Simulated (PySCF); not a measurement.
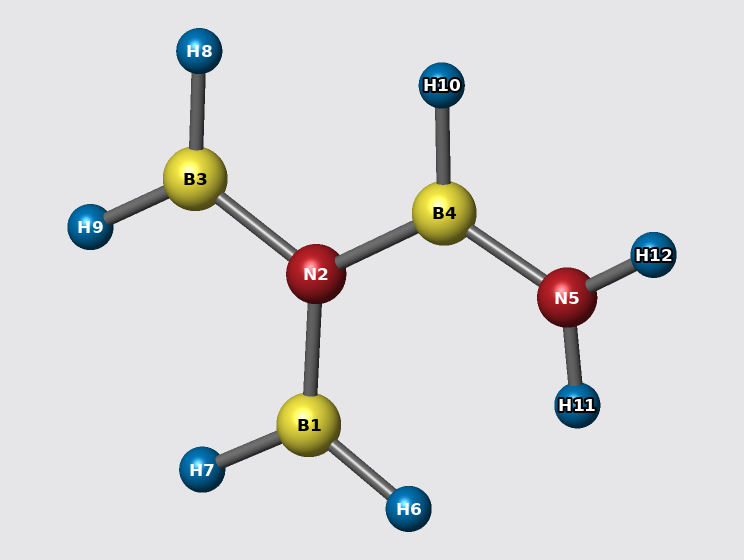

The geometry was computed by an optimisation with PBE0-D3(BJ)/def2-SVP. No frequency run is at hand to confirm it as a minimum. Properties computed with delta-SCF UKS PBE0, pcX-2 on the ionised atom, pcseg-1 elsewhere, spin-free X2C (PySCF 2.14.0).

Give the core-electron binding energies (to vacuum) of B1 1s, N2 1s, B4 1s, N5 1s.

```tsv
atom	level	binding energy (eV)
B1	1s	195.8
N2	1s	404.2
B4	1s	195.8
N5	1s	404.8
```

Run time: the PySCF run behind this (12 atoms in its input) took 22 s of wall time on one thread of Arm Neoverse V1, with a peak memory of 0.51 GiB. The host was shared, so the time is rough.
